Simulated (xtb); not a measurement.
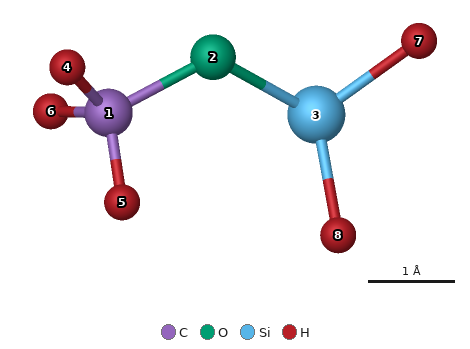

Figure 1. The input geometry (ball-and-stick view, seen at a tilt; atoms are numbered from 1 in the order of the input).

## Geometry relaxation, with input and output: CH5OSi (charge +1) (part 1 of 5)

The run: geometry relaxation of CH5OSi, charge +1. Method and program: GFN-FF, ALPB solvent woctanol (xtb 6.7.1).

The geometry is that of the parent species in another charge or spin state. The geometry comes from this level: PBE0-D4/def2-TZVP.

Input file (start.xyz):
```
8

C     -0.27180000     1.08080000     0.34070000
O     -0.19560000     0.11450000    -0.68170000
Si    -0.00340000    -1.49610000    -0.40790000
H     -0.11300000     2.06310000    -0.10690000
H      0.49360000     0.91880000     1.10860000
H     -1.25630000     1.07030000     0.81930000
H      0.35080000    -2.09470000    -1.72360000
H      1.08790000    -1.71380000     0.59580000
```

File xtb.inp:
```
$symmetry
   desy=0.01
$hess
   sccacc=1
$opt
   hlow=0.001
$end
```

Command:
```bash
xtb start.xyz --gfnff -v --chrg 1 -I xtb.inp --alpb woctanol --ohess vtight > start.out 2> xtb.err
```

Log:
```
* xtb version 6.7.1
$$$$$$$$$$$$$$$$$$$$$$$$$$$$$$$$$$$$$$$$$$$$$$$$$$$$$$$$$$$$$$$$$$$$$$$$
 CONSTRAINTS & SCANS: DEBUG SECTION
$$$$$$$$$$$$$$$$$$$$$$$$$$$$$$$$$$$$$$$$$$$$$$$$$$$$$$$$$$$$$$$$$$$$$$$$
   ID    Z sym.   atoms
    1    6 C      1
    2    8 O      2
    3   14 Si     3
    4    1 H      4-8
> hess
-> sccacc=1
$$$$$$$$$$$$$$$$$$$$$$$$$$$$$$$$$$$$$$$$$$$$$$$$$$$$$$$$$$$$$$$$$$$$$$$$

           -------------------------------------------------
          |                Calculation Setup                |
           -------------------------------------------------

          program call               : xtb start.xyz --gfnff -v --chrg 1 -I xtb.inp --alpb woctanol --ohess vtight
          coordinate file            : start.xyz
          xtbhome directory          : .
          path for xtb               : [file]
          xcontrol input file        : xtb.inp
          omp threads                :                     1

          entering GFN-FF setup routine... 8

          ==================== Thresholds ====================
          CN  :   150.00000
          rep :   500.00000
          disp:  2500.00000
          HB1 :   250.00000
          HB2 :   450.00000

          Pauling EN used:
          Z : 1  EN :  2.20
          Z : 6  EN :  2.55
          Z : 8  EN :  3.44
          Z :14  EN :  1.90
          electric field strengths (au): 0.000

           -------------------------------------------------
          |           Force Field Initialization            |
           -------------------------------------------------

          distances ...
          ----------------------------------------
          generating topology and atomic info file ...
          pair mat ...
          computing topology distances matrix with Floyd-Warshall algo ...
          making topology EEQ charges ...
          #fragments for EEQ constrain: 1
          ----------------------------------------
          generating topology and atomic info file ...
          pair mat ...
          computing topology distances matrix with Floyd-Warshall algo ...
          making topology EEQ charges ...
          #fragments for EEQ constrain: 1
          rings ...
          # BATM   22
          # H in HB   5
          iterative Hueckel run to get P ...

  atom   neighbors  erfCN metchar sp-hybrid imet pi  qest     coordinates
    1  C       4    3.53   0.00         3    0    0   0.004   -0.513628    2.042416    0.643830
    2  O       2    1.92   0.00         3    0    0  -0.251   -0.369630    0.216374   -1.288226
    3  Si      3    2.81   0.10         3    0    0   0.372   -0.006425   -2.827219   -0.770819
    4  H       1    0.97   0.00         0    0    0   0.196   -0.213539    3.898694   -0.202012
    5  H       1    0.97   0.00         0    0    0   0.196    0.932769    1.736280    2.094950
    6  H       1    0.97   0.00         0    0    0   0.196   -2.374063    2.022574    1.548253
    7  H       1    0.95   0.01         0    0    0   0.143    0.662916   -3.958409   -3.257132
    8  H       1    0.95   0.01         0    0    0   0.143    2.055833   -3.238613    1.125899

molecular fragment  # atoms  topo charge
       1             8             1.000

          #atoms :   8
          #bonds :   7

 bond atoms        type  in ring    R      R0    piBO    fqq  kbond(tot)  alp
C  O      1    2      1    0     1.409   1.300   0.000   1.035  -0.135   0.562
C  H      1    4      1    0     1.091   0.979   0.000   1.014  -0.163   0.482
C  H      1    5      1    0     1.096   0.979   0.000   1.014  -0.163   0.482
C  H      1    6      1    0     1.095   0.979   0.000   1.014  -0.163   0.482
O  Si     2    3      1    0     1.645   1.560   0.000   1.047  -0.097   0.748
Si H      3    7      1    0     1.488   1.359   0.000   1.000  -0.114   0.478
Si H      3    8      1    0     1.499   1.358   0.000   1.000  -0.114   0.478
          #angl  :   10

 angle atoms        phi0    phi      FC  pi rings
    1    4    2   108.500 108.175   0.272 F   0
    1    5    2   108.500 111.667   0.272 F   0
    1    5    4   108.600 108.589   0.209 F   0
    1    6    2   108.500 111.059   0.272 F   0
    1    6    4   108.600 108.595   0.209 F   0
    1    6    5   108.600 108.678   0.209 F   0
    2    3    1   111.500 123.854   0.172 F   0
    3    7    2    84.000 105.931   0.166 F   0
    3    8    2    84.000 109.804   0.166 F   0
    3    8    7    79.000 111.123   0.140 F   0
 torsion atoms        nrot   rings    phi0    phi      FC
    1    2    4    3   3      0     180.000 164.141   0.034
    1    2    5    3   3      0     180.000  44.704   0.034
    1    2    6    3   3      0     180.000  76.778   0.034
    2    3    1    7   3      0     180.000 166.783   0.070
    2    3    1    8   3      0     180.000  46.710   0.070
 out-of-plane atoms          phi0    phi      FC
          #tors  :   5
          #nmol  :   1
          #optfrag :   1

 GFN-FF setup done.

           -------------------------------------------------
          |                   G F N - F F                   |
          |          A general generic force-field          |
          |                  Version 1.0.3                  |
           -------------------------------------------------
      * Solvation model:               ALPB
        Solvent                        woctanol
        Parameter file                 internal GFN-FF/ALPB
        Dielectric constant                9.8629E+00
        Reference state                gsolv [1 M gas/solution]
        Free energy shift                  2.5326E-03 Eh       1.5893E+00 kcal/mol
        Temperature                        2.9815E+02 K
        Density                            8.3000E-01 kg/L
        Solvent mass                       1.3023E+02 g/mol
        Interaction kernel             P16
        Born radius scaling (c1)           1.7093E+00
        Born radii integrator          GBOBC
        Born offset                        0.0000E+00 a0       0.0000E+00 AA
        H-bond correction              true
        Ion screening                  false
        Surface tension                    1.0000E-05 Eh       1.5569E+01 dyn/cm
        Grid points                               230 per atom
          Number of HB bonds (bound hydrogen)     0
          Number of HB bonds (unbound hydrogen)   0
          Number of XB bonds                      0

 E+G (total)                   0 d,  0 h,  0 min,  0.000 sec
 distance/D3 list               ...        0 min,  0.000 sec (  0.564%)
 non bonded repulsion           ...        0 min,  0.000 sec (  5.205%)
 dCN                            ...        0 min,  0.000 sec (  1.666%)
 EEQ energy and q               ...        0 min,  0.000 sec (  5.714%)
 D3                             ...        0 min,  0.000 sec (  6.309%)
 EEQ gradient                   ...        0 min,  0.000 sec ( 12.343%)
 bonds                          ...        0 min,  0.000 sec (  3.723%)
 bend and torsion               ...        0 min,  0.000 sec (  5.442%)
 bonded ATM                     ...        0 min,  0.000 sec (  2.732%)
 HB/XB (incl list setup)        ...        0 min,  0.000 sec (  4.386%)
 GBSA                           ...        0 min,  0.000 sec ( 59.625%)

         :::::::::::::::::::::::::::::::::::::::::::::::::::::
         ::                     SUMMARY                     ::
         :::::::::::::::::::::::::::::::::::::::::::::::::::::
         :: total energy               0.394483334858 Eh    ::
         :: total w/o Gsolv            0.473161450086 Eh    ::
         :: total w/o Gsasa/hb         0.401749179053 Eh    ::
         :: gradient norm              0.048000706740 Eh/a0 ::
         ::.................................................::
         :: bond energy               -0.928752829831 Eh    ::
         :: angle energy               0.023418349027 Eh    ::
         :: torsion energy             0.000099145114 Eh    ::
         :: repulsion energy           0.039294729553 Eh    ::
         :: electrostat energy         1.341359571297 Eh    ::
         :: dispersion energy         -0.002261065676 Eh    ::
         :: HB energy                  0.000000000000 Eh    ::
         :: XB energy                  0.000000000000 Eh    ::
         :: bonded atm energy          0.000003550601 Eh    ::
         :: external energy            0.000000000000 Eh    ::
         :: -> Gsolv                  -0.078678115228 Eh    ::
         ::    -> Gborn               -0.071412271033 Eh    ::
         ::    -> Gsasa               -0.003549502447 Eh    ::
         ::    -> Ghb                 -0.006248981916 Eh    ::
         ::    -> Gshift               0.002532640167 Eh    ::
         :: add. restraining           0.000000000000 Eh    ::
         :: total charge               1.000000000000 e     ::
         ::.................................................::
         :: atomisation energy         0.000000000000 Eh    ::
         :::::::::::::::::::::::::::::::::::::::::::::::::::::

      -----------------------------------------------------------
     |                   =====================                   |
     |                        A N C O P T                        |
     |                   =====================                   |
     |               Approximate Normal Coordinate               |
     |                Rational Function Optimizer                |
      -----------------------------------------------------------
      -----------------------------------------------------------
     |                   =====================                   |
     |                        A N C O P T                        |
     |                   =====================                   |
     |               Approximate Normal Coordinate               |
     |                Rational Function Optimizer                |
      -----------------------------------------------------------

          ...................................................
          :                      SETUP                      :
          :.................................................:
          :   optimization level         verytight          :
          :   max. optcycles                   200          :
          :   ANC micro-cycles                  20          :
          :   degrees of freedom                18          :
          :.................................................:
          :   RF solver                   davidson          :
          :   write xtbopt.log                true          :
          :   linear?                        false          :
          :   energy convergence         0.1000000E-06 Eh   :
          :   grad. convergence          0.2000000E-03 Eh/α :
          :   maxmium RF displ.          1.0000000          :
          :   Hlow (freq-cutoff)         0.1000000E-02      :
          :   Hmax (freq-cutoff)         5.0000000          :
          :   S6 in model hess.         20.0000000          :
          ...................................................

generating ANC from exact Hessian ...
Using GFN-FF Lindh-Hessian
 Shifting diagonal of input Hessian by    1.4210721499664954E-003
 Lowest  eigenvalues of input Hessian
    0.001000    0.000000    0.000000    0.000000    0.000000    0.000000
    0.000000    0.017205    0.030149    0.048117    0.070115    0.100761
    0.223634    0.255970    0.256640    0.288996    0.355160    0.416408
 Highest eigenvalues
    0.516177    0.732771    1.349791    1.423297    1.655390    2.006580

........................................................................
.............................. CYCLE    1 ..............................
........................................................................
 * total energy  :     0.3944833 Eh     change        0.0000000E+00 Eh
   gradient norm :     0.0479924 Eh/α   predicted     0.0000000E+00 (   0.00%)
   displ. norm   :     0.4319792 α      lambda       -0.1277963E-01
   maximum displ.:     0.2435202 α      in ANC's #5, #2, #3, ...

........................................................................
.............................. CYCLE    2 ..............................
........................................................................
 * total energy  :     0.3833742 Eh     change       -0.1110914E-01 Eh
   gradient norm :     0.0342405 Eh/α   predicted    -0.7582210E-02 ( -31.75%)
   displ. norm   :     0.6427674 α      lambda       -0.1518839E-01
   maximum displ.:     0.4916993 α      in ANC's #5, #3, #4, ...

........................................................................
.............................. CYCLE    3 ..............................
........................................................................
 * total energy  :     0.3780133 Eh     change       -0.5360905E-02 Eh
   gradient norm :     0.0685023 Eh/α   predicted    -0.1073173E-01 ( 100.19%)
   displ. norm   :     0.1894038 α      lambda       -0.7411979E-02
   maximum displ.:     0.1148017 α      in ANC's #2, #3, #12, ...

........................................................................
.............................. CYCLE    4 ..............................
........................................................................
 * total energy  :     0.3731325 Eh     change       -0.4880748E-02 Eh
   gradient norm :     0.0316623 Eh/α   predicted    -0.3838935E-02 ( -21.35%)
   displ. norm   :     0.2426239 α      lambda       -0.3648204E-02
   maximum displ.:     0.1871053 α      in ANC's #5, #12, #1, ...

........................................................................
.............................. CYCLE    5 ..............................
........................................................................
 * total energy  :     0.3706753 Eh     change       -0.2457226E-02 Eh
   gradient norm :     0.0204737 Eh/α   predicted    -0.1931479E-02 ( -21.40%)
   displ. norm   :     0.2036133 α      lambda       -0.1496399E-02
   maximum displ.:     0.1382991 α      in ANC's #5, #2, #6, ...

........................................................................
.............................. CYCLE    6 ..............................
........................................................................
 * total energy  :     0.3696758 Eh     change       -0.9995236E-03 Eh
   gradient norm :     0.0124645 Eh/α   predicted    -0.7792184E-03 ( -22.04%)
   displ. norm   :     0.1248871 α      lambda       -0.4297710E-03
   maximum displ.:     0.0589585 α      in ANC's #5, #1, #3, ...

........................................................................
.............................. CYCLE    7 ..............................
........................................................................
 * total energy  :     0.3694225 Eh     change       -0.2533335E-03 Eh
   gradient norm :     0.0055649 Eh/α   predicted    -0.2182364E-03 ( -13.85%)
   displ. norm   :     0.0586171 α      lambda       -0.1063504E-03
   maximum displ.:     0.0365409 α      in ANC's #2, #3, #4, ...

........................................................................
.............................. CYCLE    8 ..............................
........................................................................
 * total energy  :     0.3693465 Eh     change       -0.7594089E-04 Eh
   gradient norm :     0.0037831 Eh/α   predicted    -0.5335647E-04 ( -29.74%)
   displ. norm   :     0.1983974 α      lambda       -0.2238553E-03
   maximum displ.:     0.1375909 α      in ANC's #1, #2, #3, ...

........................................................................
.............................. CYCLE    9 ..............................
........................................................................
 * total energy  :     0.3692235 Eh     change       -0.1230361E-03 Eh
   gradient norm :     0.0063959 Eh/α   predicted    -0.1163333E-03 (  -5.45%)
   displ. norm   :     0.1322178 α      lambda       -0.1442724E-03
   maximum displ.:     0.1138421 α      in ANC's #2, #1, #3, ...
```

The xtb run behind this (8 atoms in its input) took 0.04 s of wall time on one thread of Intel Xeon Platinum 8488C (Sapphire Rapids). The host was shared with other jobs.
